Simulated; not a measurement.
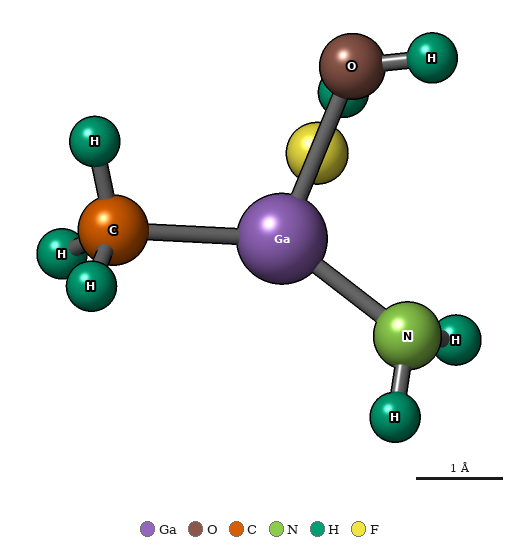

**Figure 1.** The input geometry (ball-and-stick view, seen at a tilt). Sticks mark near contacts. Bond lengths as drawn: C–Ga 2.02 Å, C–H 1.09 Å, F–Ga 2.13 Å, Ga–N 1.86 Å, Ga–O 2.20 Å, H–N 1.01 to 1.02 Å and H–O 0.96 Å.

## CH7FGaNO: geometry relaxation (part 1 of 2)

CH7FGaNO, computed with RHF/def2-mTZVP.

The input holds or restrains some coordinates. It belongs to a series of runs on one base structure; here: pulled along the bonds that form and break, towards end A.

Log:
```
The last accepted step is kept in [file] (removed where the run ends without a failure and the disk answers)
Engine: dft, x86_64-unknown-linux-gnu
Functional definition: HF
  exchange = exact_x
  correlation = 0
1362 factors; integrals over basis functions are off by at most 5.5e-4 eV
mean field evaluation 1: about -59698.0435 eV, gradient 5.4e1 eV
mean field evaluation 2: about -59698.1515 eV, gradient 5.5e1 eV
mean field evaluation 4: about -59703.6546 eV, gradient 3.9e0 eV
mean field evaluation 8: about -59703.7055 eV, gradient 3.5e-1 eV
mean field -59703.70585686 eV, -2194.0707216145 hartree, gradient 2.6e-5 eV, S^2 0.000000; 0 other end points of the search recorded, 0 dependent functions left out
the calculation of the forces begins
reference -59703.70585686 eV, -2194.0707216145 hartree; 34, 34 occupied and 104, 104 virtual orbitals, 1362 factors
relax step   1: F+E_penalty+E_count = -59703.70585686 eV  Δ(F+E_penalty+E_count) = +0.000e0 eV  max|allowed force component| = 2.779e0 eV/Å  E_restraint = 31.91033749 eV  max|allowed force component, restraints' pulls added| = 2.747e1 eV/Å  Δτ_max = 0.0000 Å  (38 SCF iters, accepted)
  distance Ga 0 - F 5 = 2.1279 Å
  distance H 4 - O 1 = 1.2718 Å
  distance Ga 0 - O 1 = 2.1952 Å
  distance H 4 - F 5 = 1.2055 Å
these checks for a lower state are left out or cut short: starts, cluster_reference, orbital_swaps, neighbouring_geometries, increment
1362 factors; integrals over basis functions are off by at most 6.3e-4 eV
mean field evaluation 16: about -59703.4311 eV, gradient 1.1e0 eV
mean field -59703.43437917 eV, -2194.0607449932 hartree, gradient 2.0e-5 eV, S^2 0.000000; 0 other end points of the search recorded, 0 dependent functions left out
[... from here on the field's lines of each further geometry are left out, up to the last ...]
relax step   2: F+E_penalty+E_count = -59703.43437917 eV  Δ(F+E_penalty+E_count) = +2.715e-1 eV  max|allowed force component| = 2.999e0 eV/Å  E_restraint = 14.26450792 eV  max|allowed force component, restraints' pulls added| = 1.970e1 eV/Å  Δτ_max = 0.1948 Å  (37 SCF iters, accepted)
relax step   3: F+E_penalty+E_count = -59703.64694879 eV  Δ(F+E_penalty+E_count) = -2.126e-1 eV  max|allowed force component| = 2.249e0 eV/Å  E_restraint = 4.81136135 eV  max|allowed force component, restraints' pulls added| = 1.031e1 eV/Å  Δτ_max = 0.1947 Å  (37 SCF iters, accepted)
relax step   4: F+E_penalty+E_count = -59703.73962806 eV  Δ(F+E_penalty+E_count) = -9.268e-2 eV  max|allowed force component| = 2.783e0 eV/Å  E_restraint = 0.32961984 eV  max|allowed force component, restraints' pulls added| = 4.381e0 eV/Å  Δτ_max = 0.1942 Å  (39 SCF iters, accepted)
relax step   5: F+E_penalty+E_count = -59704.11487677 eV  Δ(F+E_penalty+E_count) = -3.752e-1 eV  max|allowed force component| = 1.171e0 eV/Å  E_restraint = 0.02904405 eV  max|allowed force component, restraints' pulls added| = 1.124e0 eV/Å  Δτ_max = 0.1944 Å  (38 SCF iters, accepted)
relax step   6: F+E_penalty+E_count = -59704.23117176 eV  Δ(F+E_penalty+E_count) = -1.163e-1 eV  max|allowed force component| = 9.238e-1 eV/Å  E_restraint = 0.02493576 eV  max|allowed force component, restraints' pulls added| = 8.503e-1 eV/Å  Δτ_max = 0.2000 Å  (36 SCF iters, accepted)
relax step   7: F+E_penalty+E_count = -59704.28583929 eV  Δ(F+E_penalty+E_count) = -5.467e-2 eV  max|allowed force component| = 9.029e-1 eV/Å  E_restraint = 0.04651350 eV  max|allowed force component, restraints' pulls added| = 2.150e0 eV/Å  Δτ_max = 0.1954 Å  (37 SCF iters, accepted)
relax step   8: F+E_penalty+E_count = -59704.36308018 eV  Δ(F+E_penalty+E_count) = -7.724e-2 eV  max|allowed force component| = 1.010e0 eV/Å  E_restraint = 0.02264790 eV  max|allowed force component, restraints' pulls added| = 5.042e-1 eV/Å  Δτ_max = 0.2000 Å  (37 SCF iters, accepted)
relax step   9: F+E_penalty+E_count = -59704.39511918 eV  Δ(F+E_penalty+E_count) = -3.204e-2 eV  max|allowed force component| = 8.262e-1 eV/Å  E_restraint = 0.02313451 eV  max|allowed force component, restraints' pulls added| = 1.798e-1 eV/Å  Δτ_max = 0.2000 Å  (37 SCF iters, accepted)
relax step  10: F+E_penalty+E_count = -59704.40994966 eV  Δ(F+E_penalty+E_count) = -1.483e-2 eV  max|allowed force component| = 9.084e-1 eV/Å  E_restraint = 0.02278873 eV  max|allowed force component, restraints' pulls added| = 8.614e-2 eV/Å  Δτ_max = 0.1641 Å  (37 SCF iters, accepted)
relax step  11: F+E_penalty+E_count = -59704.39609548 eV  Δ(F+E_penalty+E_count) = +1.385e-2 eV  max|allowed force component| = 1.177e0 eV/Å  E_restraint = 0.05304408 eV  max|allowed force component, restraints' pulls added| = 2.693e0 eV/Å  Δτ_max = 0.1951 Å  (36 SCF iters, rejected (line search))
relax step  12: F+E_penalty+E_count = -59704.41548100 eV  Δ(F+E_penalty+E_count) = -5.531e-3 eV  max|allowed force component| = 8.849e-1 eV/Å  E_restraint = 0.02451832 eV  max|allowed force component, restraints' pulls added| = 4.261e-1 eV/Å  Δτ_max = 0.0963 Å  (37 SCF iters, accepted)
the calculation of the forces begins
reference -59704.41756664 eV, -2194.0968764664 hartree; 34, 34 occupied and 104, 104 virtual orbitals, 1362 factors
relax step  13: F+E_penalty+E_count = -59704.41756664 eV  Δ(F+E_penalty+E_count) = -2.086e-3 eV  max|allowed force component| = 9.204e-1 eV/Å  E_restraint = 0.02236746 eV  max|allowed force component, restraints' pulls added| = 4.450e-2 eV/Å  Δτ_max = 0.1000 Å  (38 SCF iters, accepted)
  distance Ga 0 - F 5 = 3.0919 Å
  distance H 4 - O 1 = 2.2612 Å
  distance Ga 0 - O 1 = 1.8491 Å
  distance H 4 - F 5 = 0.9014 Å
1362 factors; integrals over basis functions are off by at most 7.6e-4 eV
mean field evaluation 128: about -59704.4047 eV, gradient 1.8e0 eV
```

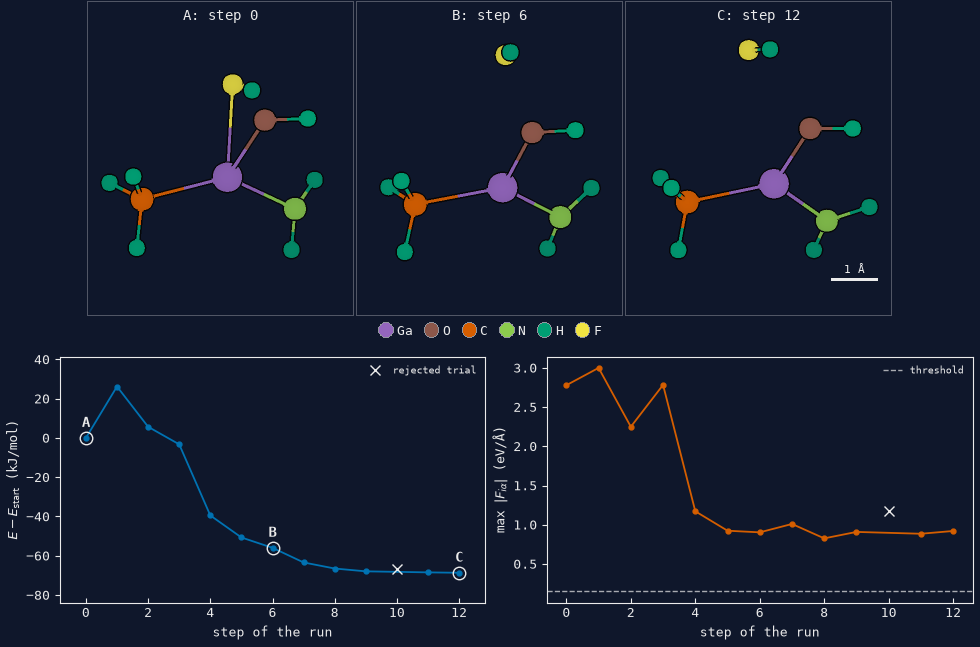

**Figure 2.** Frames of the restrained relaxation (ball-and-stick view, seen at a tilt) above the curves, on which the letters mark them (the first geometry is step 0 here and step 1 in the log).

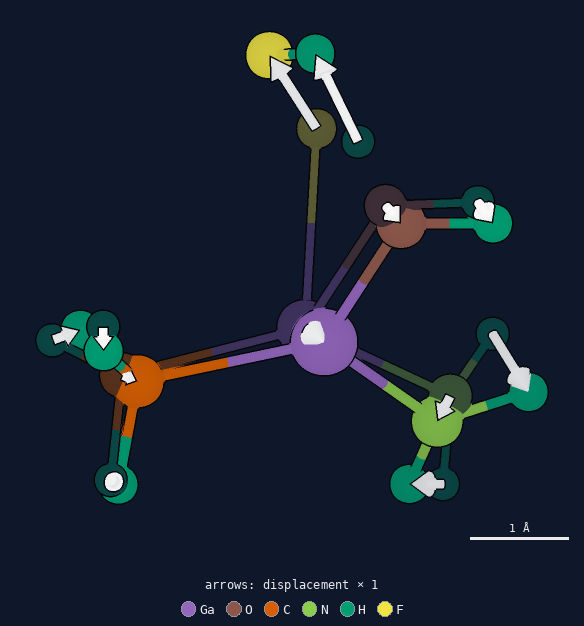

**Figure 3.** Start (faint) and end (solid) with the displacements as white arrows, at true length (ball-and-stick view, seen at a tilt). The two geometries are laid on each other by the best rigid fit. The energy falls by 68.7 kJ/mol in 12 geometry steps. Largest force component: 2.8 eV/Å at the start, 0.92 eV/Å at the end. The line search rejected the trial step at point 10 (counted from 0) and went back. The atom that moves furthest after the best rigid fit is H5 (1.03 Å). By element the largest moves are H 1.03 Å, F 0.91 Å, Ga 0.40 Å, N 0.30 Å, O 0.28 Å, C 0.17 Å. Distances before and after: Ga1–F6 2.128 → 3.092 Å, Ga1–O2 2.195 → 1.849 Å, H5–F6 1.206 → 0.901 Å, Ga1–C3 2.017 → 1.969 Å. New bonds form: H5–F6 (1.21 → 0.90 Å). Among the angles that change: C3–Ga1–N4 141.7° → 126.8°, O2–Ga1–C3 106.7° → 118.7°, Ga1–N4–H11 114.3° → 124.3°. (Atoms are counted from 1 in the order of the input.)

```
mean field -59704.41756664 eV, -2194.0968764664 hartree, gradient 9.4e-6 eV, S^2 0.000000; 1 other end points of the search recorded, 0 dependent functions left out
the calculation of the forces begins
reference -59704.41756664 eV, -2194.0968764664 hartree; 34, 34 occupied and 104, 104 virtual orbitals, 1362 factors
Total energy: -59704.41756664 eV, -2194.0968764664 hartree
Atom 0 at     0.183694     0.032115    -0.368862 Å, force     0.798554     0.051401     0.376521 eV/Å
Atom 1 at     1.798543     0.140562     0.525468 Å, force    -0.920351    -0.028123    -0.187358 eV/Å
Atom 2 at    -0.852313    -1.638475    -0.249980 Å, force     0.014111     0.029115     0.017149 eV/Å
Atom 3 at    -0.201800     1.484343    -1.402059 Å, force     0.004025     0.007472     0.008382 eV/Å
Atom 4 at     0.755097     0.489757     2.500851 Å, force     0.761650    -0.126845    -0.340145 eV/Å
Atom 5 at    -0.125772     0.604436     2.653833 Å, force    -0.645857     0.074443     0.120856 eV/Å
Atom 6 at     2.382532     0.836605     0.269376 Å, force    -0.010229     0.009781    -0.011631 eV/Å
Atom 7 at    -1.276913    -1.907265    -1.210256 Å, force     0.004155     0.003938     0.013347 eV/Å
Atom 8 at    -0.227292    -2.454730     0.088356 Å, force     0.000832    -0.003117    -0.001545 eV/Å
Atom 9 at    -1.667222    -1.528784     0.455391 Å, force    -0.006682    -0.005203     0.003250 eV/Å
Atom 10 at     0.287580     2.351624    -1.357689 Å, force     0.002133    -0.010333     0.001112 eV/Å
Atom 11 at    -1.056034     1.589913    -1.904431 Å, force    -0.002343    -0.002530     0.000062 eV/Å
Dipole moment:     0.059422     0.184707    -0.362820 e Å
```

Trajectory as extended XYZ (Å, eV, eV/Å), 13 frames, from step=1 to step=13:
```
12
Properties=species:S:1:pos:R:3:forces:R:3 step=1 energy=-59703.70586
Ga   -0.1531    0.1133   -0.1569    0.8634   0.0172   0.7214
O     1.8547   -0.0398    0.7174   -2.7787   1.5035   1.0031
C    -0.9200   -1.7526   -0.1807    0.3256   0.6850  -0.0045
N    -0.1168    1.6855   -1.1423   -0.7304   0.1579   0.0961
H     1.0097    0.4934    1.5043    1.3070  -0.5235  -0.4149
F    -0.0870    0.8742    1.8292    0.9908  -0.8926  -1.5117
H     2.5128    0.6201    0.4986   -0.5891  -0.3877   0.0018
H    -1.1274   -2.0837   -1.1977    0.0429   0.0369   0.2826
H    -0.1784   -2.4088    0.2730   -0.2494   0.0938  -0.1487
H    -1.8376   -1.7925    0.4044    0.2181  -0.0031  -0.1603
H    -0.2453    2.5286   -0.5892    0.1905  -0.5847  -0.3882
H    -0.7115    1.7624   -1.9601    0.4093  -0.1026   0.5232
12
Properties=species:S:1:pos:R:3:forces:R:3 step=2 energy=-59703.43438
Ga   -0.0610    0.0394   -0.2988    1.9369   0.4337   0.9201
O     1.8559   -0.0879    0.5782   -2.3172   1.1627   0.1826
C    -0.9168   -1.7519   -0.1845    0.2646   0.3535  -0.0988
N    -0.1205    1.6856   -1.1491   -0.4885  -0.1471   0.0545
H     0.8785    0.5693    1.6266   -1.9271   0.7518   1.3251
F    -0.0500    0.9335    2.0059    2.9995  -1.4194  -1.8544
H     2.5104    0.6125    0.4916   -0.7954  -0.6362  -0.3301
H    -1.1279   -2.0854   -1.1955   -0.0461  -0.1908   0.1505
H    -0.1809   -2.4089    0.2710   -0.1785   0.0047  -0.1455
H    -1.8338   -1.7901    0.4024    0.2709   0.2172  -0.1874
H    -0.2437    2.5200   -0.5893    0.1879  -0.5667  -0.2123
H    -0.7102    1.7640   -1.9587    0.0931   0.0366   0.1956
12
Properties=species:S:1:pos:R:3:forces:R:3 step=3 energy=-59703.64695
Ga    0.0205   -0.0118   -0.4021    2.2491   0.7277   1.3067
O     1.8640   -0.1352    0.4451   -1.6198   1.2738  -0.1379
C    -0.9130   -1.7493   -0.1871    0.3068   0.2016  -0.3108
N    -0.1251    1.6827   -1.1504   -0.3636  -0.3750  -0.1331
H     0.7639    0.6462    1.7640    0.9460  -0.3662   0.1692
F    -0.0158    0.9689    2.1168   -0.4607   0.1095  -0.0989
H     2.4993    0.6042    0.4856   -1.2427  -1.1367  -0.5569
H    -1.1290   -2.0889   -1.1939   -0.1117  -0.3521   0.1167
H    -0.1827   -2.4093    0.2695   -0.1417  -0.0601  -0.1379
H    -1.8302   -1.7856    0.4002    0.3062   0.3950  -0.1959
H    -0.2412    2.5136   -0.5900    0.1870  -0.5395  -0.0759
H    -0.7106    1.7647   -1.9575   -0.0550   0.1219   0.0547
12
Properties=species:S:1:pos:R:3:forces:R:3 step=4 energy=-59703.73963
Ga    0.1287   -0.0502   -0.4957    1.2057   0.7945   1.4065
O     1.8531   -0.1714    0.2969   -0.9688   0.8087   0.2660
C    -0.8955   -1.7406   -0.2033    0.3492   0.1128  -0.4596
N    -0.1311    1.6694   -1.1613   -0.1712  -0.4506  -0.2530
H     0.7099    0.7138    1.9378    2.7825  -1.2420  -0.9025
F    -0.0351    1.0311    2.2649   -2.5054   1.0600   0.9383
H     2.4523    0.5703    0.4542   -0.8869  -0.8131  -0.7160
H    -1.1332   -2.1095   -1.1938   -0.1171  -0.3830   0.0627
H    -0.1857   -2.4138    0.2634   -0.0790  -0.1081  -0.1203
H    -1.8119   -1.7579    0.3889    0.3622   0.5632  -0.2015
H    -0.2320    2.4918   -0.5911    0.1915  -0.4637   0.0046
H    -0.7192    1.7671   -1.9609   -0.1626   0.1213  -0.0253
```

Run time: the run behind this (12 atoms in its input) took 1.9 min on 2 threads of Intel Xeon at 2.5 GHz (Skylake/Cascade Lake), with a peak memory of 0.38 GiB. The command was `dft run input.yaml --threads 2 --pin off --max-ram 3072MiB --backend cpu --events-out ev --progress --plain --runs-dir out`. The host was shared, so the time is rough. The program was a development build.
